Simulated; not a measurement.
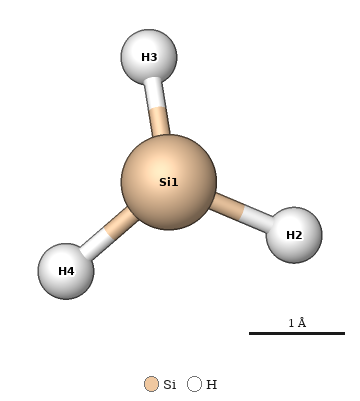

Fig. 1: The input geometry (ball-and-stick view, seen on its broad side; atoms are numbered from 1 in the order of the input). Bond lengths as drawn: H–Si 1.48 Å.

# Run report: SiH3, geometry relaxation

System: SiH3, multiplicity 2.
Method: B3LYP/def2-SVP, UKS.

Figures and captions count atoms from 1; the log counts them from 0 in places.

**Output**
```
The last accepted step is kept in runs//last_step.txt (removed where the run ends without a failure and the disk answers)
Functional definition: B3LYP
  name "B3LYP"
  parameter a0 = 0.2
  parameter ax = 0.72
  parameter ac = 0.81
  exchange = (1 - a0 - ax)*slater_x + ax*b88_x + a0*exact_x
  correlation = (1 - ac)*vwn_rpa_c + ac*lyp_c
338 factors; integrals over basis functions are off by at most 1.7e-4 eV
mean field evaluation 1: about -7922.4940 eV, gradient 6.0e0 eV
mean field evaluation 2: about -7922.7817 eV, gradient 2.1e0 eV
mean field evaluation 4: about -7922.8224 eV, gradient 5.7e-2 eV
mean field evaluation 8: about -7922.8221 eV, gradient 8.4e-4 eV
mean field -7922.82212864 eV, -291.1583429458 hartree, gradient 2.0e-5 eV, S^2 0.751453; 0 other end points of the search recorded, 0 dependent functions left out
the calculation of the forces begins
reference -7922.82231032 eV, -291.1583496225 hartree; 9, 8 occupied and 24, 25 virtual orbitals, 338 factors
relax step   1: F+E_penalty+E_count = -7922.82212864 eV  Δ(F+E_penalty+E_count) = +0.000e0 eV  max|allowed force component| = 2.360e-1 eV/Å  Δτ_max = 0.0000 Å  (20 SCF iters, accepted)
these checks for a lower state are left out or cut short: starts, cluster_reference, orbital_swaps, neighbouring_geometries, increment
338 factors; integrals over basis functions are off by at most 1.8e-4 eV
mean field evaluation 16: about -7922.8272 eV, gradient 1.4e-5 eV
mean field -7922.82724124 eV, -291.1585308306 hartree, gradient 1.3e-5 eV, S^2 0.751531; 0 other end points of the search recorded, 0 dependent functions left out
the calculation of the forces begins
reference -7922.82742279 eV, -291.1585375022 hartree; 9, 8 occupied and 24, 25 virtual orbitals, 338 factors
relax step   2: F+E_penalty+E_count = -7922.82724124 eV  Δ(F+E_penalty+E_count) = -5.113e-3 eV  max|allowed force component| = 8.018e-2 eV/Å  Δτ_max = 0.0189 Å  (20 SCF iters, accepted)
these checks for a lower state are left out or cut short: starts, cluster_reference, orbital_swaps, neighbouring_geometries, increment
338 factors; integrals over basis functions are off by at most 1.8e-4 eV
mean field -7922.82729498 eV, -291.1585328052 hartree, gradient 1.5e-5 eV, S^2 0.751467; 0 other end points of the search recorded, 0 dependent functions left out
the calculation of the forces begins
reference -7922.82747703 eV, -291.1585394954 hartree; 9, 8 occupied and 24, 25 virtual orbitals, 338 factors
relax step   3: F+E_penalty+E_count = -7922.82729498 eV  Δ(F+E_penalty+E_count) = -5.373e-5 eV  max|allowed force component| = 7.707e-2 eV/Å  Δτ_max = 0.0144 Å  (21 SCF iters, accepted)
these checks for a lower state are left out or cut short: starts, cluster_reference, orbital_swaps, neighbouring_geometries, increment
338 factors; integrals over basis functions are off by at most 1.8e-4 eV
mean field -7922.82765191 eV, -291.1585459222 hartree, gradient 2.1e-5 eV, S^2 0.751496; 0 other end points of the search recorded, 0 dependent functions left out
the calculation of the forces begins
reference -7922.82783372 eV, -291.1585526035 hartree; 9, 8 occupied and 24, 25 virtual orbitals, 338 factors
relax step   4: F+E_penalty+E_count = -7922.82765191 eV  Δ(F+E_penalty+E_count) = -3.569e-4 eV  max|allowed force component| = 1.570e-4 eV/Å  Δτ_max = 0.0067 Å  (19 SCF iters, accepted)
338 factors; integrals over basis functions are off by at most 1.8e-4 eV
mean field evaluation 32: about -7922.7934 eV, gradient 1.9e0 eV
```

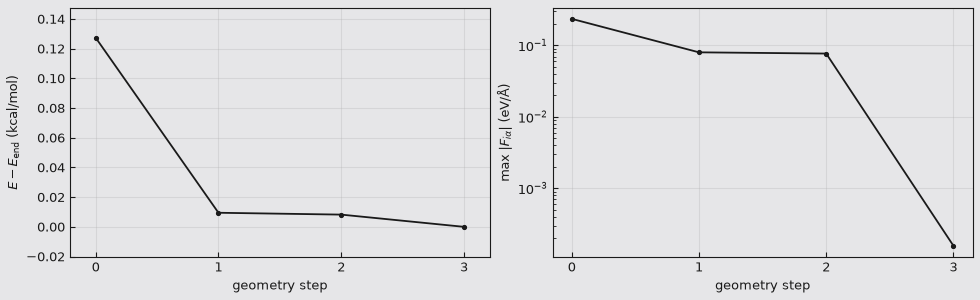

Fig. 2: Progress of the relaxation, step by step (the first geometry is step 0 here and step 1 in the log).

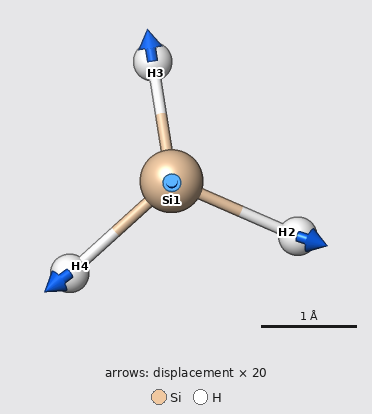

Fig. 3: The starting structure with the displacements as blue arrows, magnified 20 times (ball-and-stick view, seen at a tilt). The two geometries are laid on each other by the best rigid fit. The largest moves after the best rigid fit, 0.018 Å, are those of H2, H3 and H4. By element the largest moves are H 0.018 Å, Si 0.010 Å. Distances before and after: Si1–H2 1.481 → 1.493 Å. The energy falls by 0.13 kcal/mol in 3 geometry steps. The largest force component goes from 0.24 to 0.00016 eV/Å. (Atoms are counted from 1 in the order of the input.)

```
mean field -7922.82765191 eV, -291.1585459222 hartree, gradient 2.1e-5 eV, S^2 0.751496; 1 other end points of the search recorded, 0 dependent functions left out
the calculation of the forces begins
reference -7922.82783372 eV, -291.1585526035 hartree; 9, 8 occupied and 24, 25 virtual orbitals, 338 factors
Total energy: -7922.82783372 eV, -291.1585526035 hartree
Atom 0 at    -0.121875     0.021278    -0.032700 Å, force     0.000157    -0.000046     0.000040 eV/Å
Atom 1 at    -0.952431    -0.496926     1.094404 Å, force    -0.000007     0.000084    -0.000144 eV/Å
Atom 2 at    -0.531116    -0.595566    -1.329135 Å, force    -0.000057     0.000095     0.000118 eV/Å
Atom 3 at    -0.182979     1.511213    -0.103968 Å, force    -0.000093    -0.000134    -0.000013 eV/Å
Dipole moment:     0.013656    -0.003725     0.002525 e Å
```

**Trajectory as extended XYZ (Å, eV, eV/Å), 4 frames, from step=1 to step=4**
```
4
Properties=species:S:1:pos:R:3:forces:R:3 step=1 energy=-7922.82213
Si   -0.1120    0.0186   -0.0309    0.0820  -0.0228   0.0167
H    -0.9509   -0.4883    1.0791   -0.0929  -0.0981   0.1951
H    -0.5347   -0.5857   -1.3149   -0.0236  -0.1152  -0.2082
H    -0.1908    1.4954   -0.1047    0.0345   0.2360  -0.0036
4
Properties=species:S:1:pos:R:3:forces:R:3 step=2 energy=-7922.82724
Si   -0.1292    0.0233   -0.0341    0.0802  -0.0220   0.0153
H    -0.9502   -0.4979    1.0954   -0.0350  -0.0060   0.0202
H    -0.5287   -0.5965   -1.3292   -0.0263  -0.0083  -0.0307
H    -0.1804    1.5111   -0.1035   -0.0189   0.0363  -0.0048
4
Properties=species:S:1:pos:R:3:forces:R:3 step=3 energy=-7922.82730
Si   -0.1155    0.0195   -0.0315   -0.0771   0.0210  -0.0143
H    -0.9545   -0.4963    1.0939    0.0351   0.0082  -0.0240
H    -0.5332   -0.5949   -1.3295    0.0251   0.0105   0.0337
H    -0.1851    1.5117   -0.1044    0.0168  -0.0397   0.0045
4
Properties=species:S:1:pos:R:3:forces:R:3 step=4 energy=-7922.82765
Si   -0.1219    0.0213   -0.0327    0.0002   0.0000   0.0000
H    -0.9524   -0.4969    1.0944    0.0000   0.0001  -0.0001
H    -0.5311   -0.5956   -1.3291   -0.0001   0.0001   0.0001
H    -0.1830    1.5112   -0.1040   -0.0001  -0.0001   0.0000
```

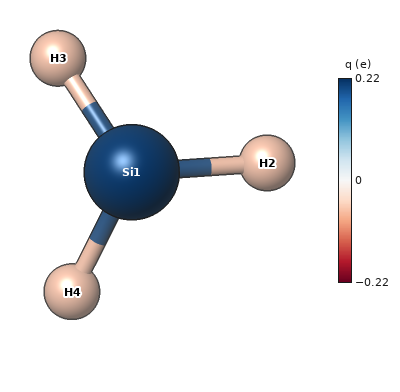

Fig. 4: Mulliken charges, as the colour of each atom (ball-and-stick view, seen on its broad side; atoms are numbered from 1 in the order of the input). By element: Si +0.21 and H −0.07 e.

The run was set up as follows.

**The input**
```yaml
crystal:
  periodic: [false, false, false]
  atoms:
    - symbol: Si
      position_ang: [-0.112000, 0.018600, -0.030900]
    - symbol: H
      position_ang: [-0.950900, -0.488300, 1.079100]
    - symbol: H
      position_ang: [-0.534700, -0.585700, -1.314900]
    - symbol: H
      position_ang: [-0.190800, 1.495400, -0.104700]
basis:
  gaussian: {orbitals: def2-SVP}
magnetization: {spin_polarized: true, initial_magnetization: 1}
hamiltonian: {xc: {name: B3LYP}}
relax: {}
```

Launch command:
```bash
dft run job.yaml --threads 1 --pin off --max-ram 3480MiB --events-out events.jsonl --progress --plain --runs-dir runs
```

**Results in brief**

```json
{"quantity": "outcome", "value": "converged"}
{"quantity": "total energy", "value": "−291.158553 hartree"}
{"quantity": "basis functions", "value": "33"}
{"quantity": "largest force", "value": "0.000 eV/Å"}
{"quantity": "⟨S²⟩", "value": "0.751"}
{"quantity": "SCF solution under orbital rotations", "value": "stable"}
{"quantity": "dipole moment", "value": "0.07 D"}
{"quantity": "hardware", "value": "1 thread of Arm Neoverse V2, 24 GiB of memory available, shared host"}
{"quantity": "wall time", "value": "2.7 s"}
{"quantity": "peak memory", "value": "0.09 GiB"}
```
